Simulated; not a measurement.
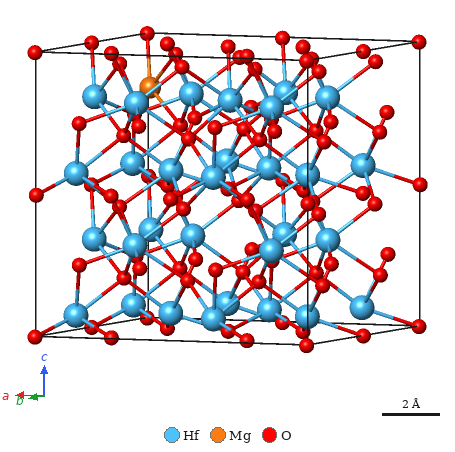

Starting structure of a defect cell of composition Hf₃₀MgO₆₄. A ball-and-stick model of the cell of the calculation (origin shifted), seen from a free direction.

Method: DFT, PBEsol, PAW, plane waves.

Settings: plane-wave cutoff 420 eV; k-point mesh 1 × 1 × 1; mesh shifted by (0.25, 0.25, 0.25); collinear spin; atoms relaxed in a fixed cell; force threshold 0.03 eV/Å; at most 80 steps.

```xyz
95
Lattice="10.4566 0.0000 0.0000 0.0000 10.0346 0.0000 0.0000 0.0000 10.0831" Properties=species:S:1:pos:R:3 pbc="T T T"
Hf    0.1808    1.3080    6.3227
Hf    0.2107    6.3974    1.2368
Hf    0.1742    6.3899    6.2614
Hf    5.3877    1.3657    1.2529
Hf    5.3945    1.3146    6.2980
Hf    5.3846    6.3402    1.2482
Hf    5.0747    3.6983    3.7515
Hf    5.0997    3.6671    8.8006
Hf    5.0660    8.7143    3.7659
Hf    5.0281    8.7308    8.8324
Hf   10.2591    3.6842    3.7609
Hf   10.2531    3.6890    8.8262
Hf   10.2832    8.7058    3.7546
Hf   10.2679    8.6949    8.8115
Hf    2.8119    3.7177    1.2626
Hf    2.7692    3.6728    6.3049
Hf    2.7605    8.6854    1.2607
Hf    2.8077    8.7134    6.2945
Hf    8.0409    3.6520    1.2225
Hf    8.0240    3.6648    6.2866
Hf    8.0157    8.6904    1.2615
Hf    8.0274    8.6919    6.3067
Hf    2.4359    1.3602    3.7756
Hf    2.4568    1.3338    8.7949
Hf    2.4541    6.3616    3.7743
Hf    2.4357    6.3467    8.8014
Hf    7.6624    1.2861    3.7578
Hf    7.6544    1.3343    8.8241
Hf    7.6470    6.4011    3.7644
Hf    7.6903    6.3964    8.8087
Mg    5.4122    6.3433    6.2881
O     1.9096    0.3766    0.5688
O     1.9564    0.3478    5.5820
O     1.9154    5.3596    0.5790
O     1.9432    5.3843    5.6228
O     7.1542    0.3517    0.5560
O     7.1649    0.3600    5.5925
O     7.1266    5.3905    0.5666
O     7.1723    5.3721    5.5953
O     3.3298    4.6375    3.0584
O     3.3158    4.6422    8.1194
O     3.2935    9.6819    3.0955
O     3.3302    9.6407    8.1153
O     8.5499    4.6178    3.0799
O     8.5597    4.6327    8.1694
O     8.5278    9.6577    3.0752
O     8.5323    9.7160    8.1600
O     4.5397    4.6694    0.5771
O     4.5387    4.6770    5.5972
O     4.5214    9.6648    0.5582
O     4.5710    9.6962    5.5911
O     9.7542    4.6545    0.5545
O     9.7765    4.6623    5.6050
O     9.7499    9.6625    0.5468
O     9.7606    9.6806    5.5703
O     0.6872    0.3328    3.1016
O     0.6472    0.3968    8.1432
O     0.7240    5.3757    3.0710
O     0.7197    5.4082    8.1095
O     5.9348    0.3560    3.0966
O     5.9257    0.3393    8.1233
O     5.8946    5.3687    3.0651
O     5.9348    5.3884    8.1194
O     4.0115    2.3061    2.5036
O     4.0126    2.2816    7.5715
O     4.0141    7.3066    2.5098
O     4.0067    7.3206    7.5732
O     9.2246    2.3101    2.5054
O     9.2438    2.3183    7.5325
O     9.1874    7.3212    2.5053
O     9.2362    7.3119    7.5529
O     1.3692    2.7172    2.5277
O     1.4175    2.7323    7.5573
O     1.4015    7.7420    2.4882
O     1.3839    7.6898    7.5611
O     6.6306    2.6957    2.4927
O     6.6070    2.7178    7.5483
O     6.6091    7.7536    2.5205
O     6.5941    7.7320    7.5651
O     1.1916    2.6806    5.0134
O     1.2116    2.7105   10.0734
O     1.2210    7.6900    5.0319
O     1.2293    7.7641   10.0413
O     6.4255    2.6877    5.0574
O     6.4741    2.7055   10.0448
O     6.4430    7.7106    5.0688
O     6.4201    7.7120    0.0024
O     3.8425    2.3158    5.0309
O     3.8326    2.3157   10.0670
O     3.8438    7.2724    5.0547
O     3.8425    7.3332   10.0709
O     9.0777    2.2817    5.0356
O     9.0981    2.3101    0.0016
O     9.0446    7.3612    5.0211
O     9.0591    7.3043   10.0641
```

Question: Predict the outcome.

Answer: The energy falls by 2.668 eV per cell of the calculation in 8 geometry steps. Largest force component: 2.3 eV/Å at the start, 0.021 eV/Å at the end. The atom that moves furthest is O56 (0.75 Å roughly along [0 1 3]). Largest moves by element: O 0.75 Å, Hf 0.14 Å, Mg 0.09 Å. The lattice vectors keep their values. Among the contacts that change: Hf1–O56 3.403 → 2.541 Å, Mg31–O90 2.201 → 2.419 Å, Hf15–O81 2.279 → 2.079 Å, Hf12–O45 2.047 → 2.192 Å. New bonds form, among them: Hf1–O56 (3.40 → 2.54 Å). Bond angles that change, for instance: Hf17–O32–Hf24 124.0° → 137.9°, Hf13–O56–Hf23 130.9° → 140.8°, Hf12–O81–Hf15 126.3° → 135.6°. Cost: 28 s on 1 × NVIDIA GB300 Max-Q with 8 threads of Arm Neoverse-V2, peak memory 2.4 GiB.

Step by step:

```csv
step,"E − E(0), meV/atom","largest force component, eV/Å"
0,0.00,2.2742
1,-19.78,0.8026
2,-25.49,0.3683
3,-27.24,0.3044
4,-27.74,0.1238
5,-27.93,0.1338
6,-28.04,0.0835
7,-28.08,0.0349
8,-28.09,0.0211
```

After the run, drawn alike:

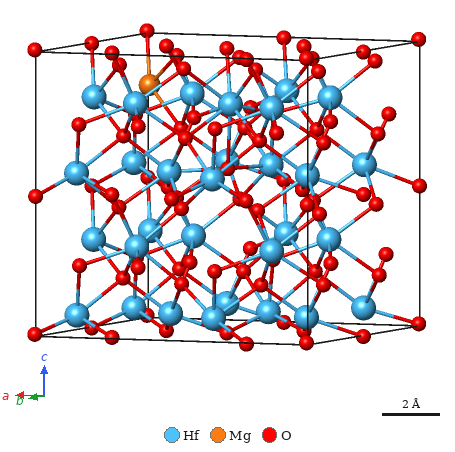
